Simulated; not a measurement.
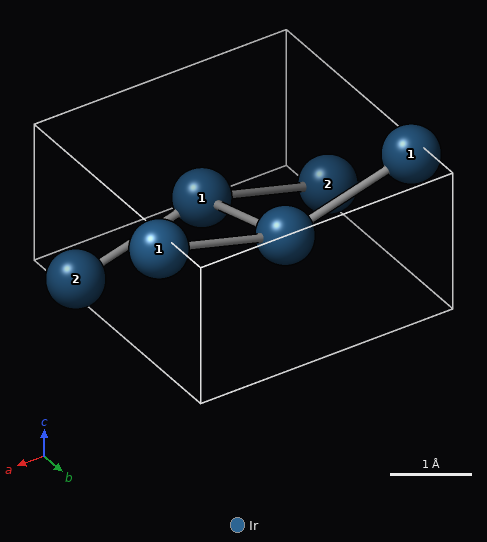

Fig. 1: The structure (ball-and-stick view of the cell 2 times as large as that of the calculation, set on its symmetry axes, seen at an oblique angle; atoms are numbered from 1 in the order of the input). Near neighbours in the crystal (not all of them lie inside the picture): Ir has 6 Ir at 1.95 to 2.06 Å.

## Single-point calculation, with input and output: Ir

System: Ir (I4₁/amd, 2 atoms in the cell).
Method: DFT, PBE, all-electron PAW with datasets made for the crystal, scalar-relativistic.

It belongs to a series of runs on one base structure; here: volume scaled by 0.45, crystal datasets.

**Input**
```yaml
crystal:
  lattice:
    - [-1.8832542179, 1.8832542179, 1.0288025491]
    - [1.8832542179, -1.8832542179, 1.0288025491]
    - [1.8832542179, 1.8832542179, -1.0288025491]
  atoms:
    - { symbol: Ir, position: [-0.375, -0.125, -0.25] }
    - { symbol: Ir, position: [0.375, 0.125, 0.25] }
kpoints:
  mp_grid: { grid: [18, 18, 18] }
scf:
  occupations: { method: fermi_dirac, width: 0.05 }
hamiltonian:
  xc: pbe
  pseudopotentials: { kind: all_electron, datasets: crystal }
output:
  forces: true
  stress: true
  eigenvalues: true
```

Machine: 1 thread of Arm Neoverse V1, 24 GiB of memory available, shared host.

Command:
```bash
dft run input.yaml --threads 1 --pin off --max-ram 2048MiB --backend cpu --events-out ev --progress --plain --runs-dir out
```

**Output**
```
hamiltonian.pseudopotentials.datasets: crystal makes datasets for this crystal and solves the spheres of its atoms anew in each pass: cutoff 580.0 eV, the density's 2900.0 eV; recipe c4fe0e99ad32.33, for an error of 0.50 meV an atom under PBE, 1.0 meV for the cell; an energy difference from a run of another recipe may be off by several times the error for the cell, under r2SCAN by more, where some 0.1 meV an atom stays at smaller errors; Ir in spheres of 0.974 Å, 17 of its electrons in bands, 14 on its site; only band paths and densities of states list, in semicore columns, the levels of the semicore shells that are solved separately: 4f of Ir
Engine: dft, aarch64-unknown-linux-gnu
Pseudopotentials: kind: all_electron
Pseudopotential: Ir, paw, valence charge 31, recommended cutoff 580 eV (normal), crystal/all_electron/pbe/scalar/gaussian/Ir, Koelling and Harmon's equation, gaussian nucleus
Functional definition: PBE
  parameter kappa = 0.804
  parameter beta = 0.06672455060314922
  exchange = pbe_x(kappa = kappa, mu = beta*pi^2/3)
  correlation = pbe_c(beta = beta)
Error: memory limit exceeded: the `scf loop` phase needs 3.85 GiB against the run's memory maximum of 2.00 GiB; largest carriers: site augmentations 3.33 GiB, unmodelled-tail allowance 0.28 GiB, ion tables 0.12 GiB, wavefunctions 0.07 GiB, density mixer 0.02 GiB; this run sums exchange and correlation above basis.xc_grid: 1 (its plan line states the level, which a resume's fixed deck keeps): xc box scratch, where this phase holds it, is freed by typing basis.xc_grid: 1 where that is served, the dense box, on which forces and the stress change with where the atoms sit on the grid; above 1 it holds sets of fields, each of the dense FFT grid's size, one where xc_sum_sets_ram_shed is told, and more where that grid is small for the threads, which a lower --threads can ease, or where more sets divide its points along the first axis more evenly among the threads; basis.xc_grid: 2 can take less where it holds more than four sets; beside a kernel that the sum folds it holds no such fields, which stand under nonlocal-correlation fold; on files that bring a core charge a lower level frees more under converged xc re-evaluation or converged xc re-evaluation excess, where this phase holds it, and far more under ion tables or, behind the SCF, source scf tables, which hold that charge on the exchange–correlation grid, the cube of the level in points for each point of the dense grid (where the key is left out runs that use forces, runs that use the stress, dielectric runs by a finite field, finite-displacement phonons, runs of phonons.displacement_patterns under a GGA or a meta-GGA, phonons by method: dfpt, dielectric runs by the response, runs on support functions, runs on PAW files under a meta-GGA or a hybrid on one, runs at kind: all_electron or under a hybrid on a GGA, runs under a text's formulas of a gradient, and runs on PAW files that evaluate rPW86 or Becke's exchange or LYP's correlation can take a finer level, which can go by the root key accuracy; a number is taken as typed; a frozen pass over a finer state takes that state's level too); a lower level also moves a phonon response's frequencies, a U that a linear-response series measures and a field's Born charges, by the response (dielectric, § Limitations, in the input reference) or by a finite field; with basis.ecutrho_ratio left out a phonons.method: dfpt run under a GGA can take a denser grid at level 1, and more memory; under checkpoint.post_process_only, output.atomic_orbital_hamiltonian's pass stands at its saved state's level: that level is lowered only in the run that saves the state, and a lower --threads takes less chiefly on a dense grid that is small for the threads; wavefunction blocks cannot be spilled: a run that solves its atoms' spheres anew in each pass reads every wavefunction block at once
with nothing else changed it takes a maximum of at least 3.85 GiB, with nothing to spare, and 4.24 GiB leaves up to a tenth: --max-ram 4.24GiB where that set the maximum, else more of the term that did, and with no share typed, where 4.24 GiB is over 0.88 of the host's memory or its container's limit, a share of 0.88 or more that holds the maximum too (--max-ram-frac F), where one does; The budget is ten elevenths of this run's memory maximum, which was set by `override`, `--max-ram`. Only more of that lifts it, as far as the next of its terms, where there is one: `probe`, the memory found free on the host or within its container's limit (plus what this process already holds); `hard-limit-fraction`, `--max-ram-frac`'s share of the host's memory or its container's limit, at most the whole. Or run on fewer --threads (every phase holds memory for each worker), or reduce the deck (k-points, bands, cutoff, basis.xc_grid; a resume cannot: its deck is fixed); --dry-run prints the memory plan (there is none under scf.eigensolver.kind: dense, nor of a phonons: deck that is refused for the q-mesh of its integrals; under relax.cell it leaves out what runs after the relaxation; the manual's page Python interface lists what else it leaves out, under The engine at run.memory_plan())
```

**Outcome**

```csv
quantity,value
outcome,refused by the program
space group (tolerance 0.01 Å),I4₁/amd (141)
```

**Diagnosis**

The program refused the input: “memory limit exceeded: the `scf loop` phase needs 3.85 GiB against the run's memory maximum of 2.00 GiB; largest carriers: site augmentations 3.33 GiB, unmodelled-tail allowance 0.28 GiB, ion tables 0.12 GiB, wavefunctions 0.07 GiB, density mixer 0.02 GiB …”

The run behind this (2 atoms in its input) lasted 0.63 s of wall time on one thread of Arm Neoverse V1. The machine was shared, and the program was a development build.
